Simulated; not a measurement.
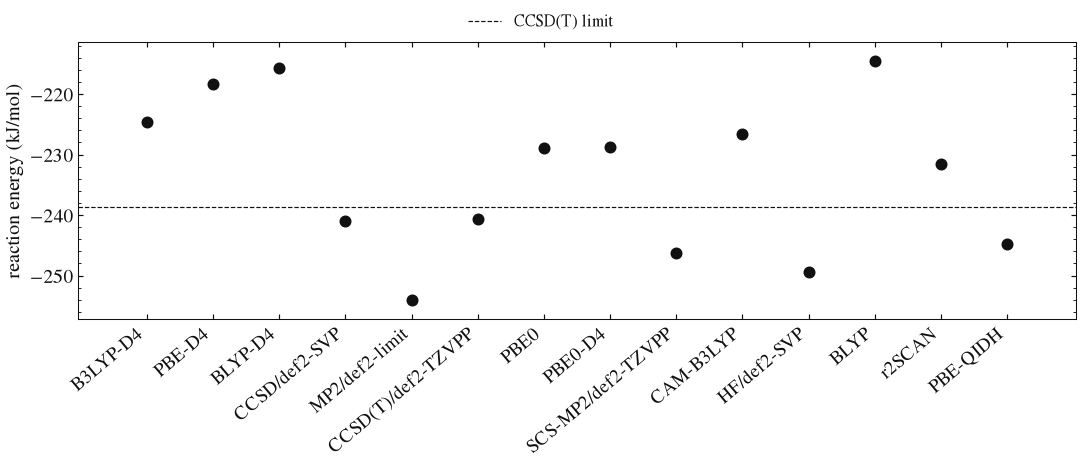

Electronic reaction energy of C₂H₈AlB (B[CH2][AlH][CH3]) + HOI (OI) → CH₅AlO ([CH3][AlH][OH]) + CH₄BI (BCI) (SMILES in brackets) at several levels (functionals in def2-TZVPP unless a basis is named), isolated molecules at PBE0-D4 triple-zeta geometries, minima by their frequencies, no zero-point or thermal terms. The line is frozen-core CCSD(T) at the basis limit (MP2 extrapolated from triple and quadruple zeta, plus CCSD(T) less MP2 in a smaller set). PBE-QIDH holds a correlation term that converges slowly with the basis, so part of the distance to the limit is basis error. No dispersion term is added to PBE0, CAM-B3LYP, BLYP, r2SCAN and PBE-QIDH. The distance of CCSD/def2-SVP, CCSD(T)/def2-TZVPP, SCS-MP2/def2-TZVPP and HF/def2-SVP to the limit includes basis error. Core potentials past Kr.

**Which level comes closest to the line (CCSD(T) limit), and which misses most?**

Closest CCSD(T)/def2-TZVPP (−240.7 kJ/mol), against −238.6 kJ/mol; farthest BLYP (−214.6 kJ/mol).

**Give the values.**

| level | kJ/mol | less CCSD(T) limit |
| --- | --- | --- |
| B3LYP-D4 | −224.6 | 14.0 |
| PBE-D4 | −218.4 | 20.2 |
| BLYP-D4 | −215.7 | 22.9 |
| CCSD/def2-SVP | −240.9 | −2.3 |
| MP2/def2-limit | −254.1 | −15.5 |
| CCSD(T)/def2-TZVPP | −240.7 | −2.1 |
| PBE0 | −228.9 | 9.7 |
| PBE0-D4 | −228.7 | 9.9 |
| SCS-MP2/def2-TZVPP | −246.2 | −7.6 |
| CAM-B3LYP | −226.5 | 12.1 |
| HF/def2-SVP | −249.4 | −10.8 |
| BLYP | −214.6 | 24.0 |
| r2SCAN | −231.6 | 7.0 |
| PBE-QIDH | −244.8 | −6.2 |
| CCSD(T) limit | −238.6 | 0.0 |

Note: outer-core shells are correlated without core-valence functions, which makes the correlated values less sure; spin-orbit coupling is left out, and with I it can shift these values; one conformer of each flexible molecule.
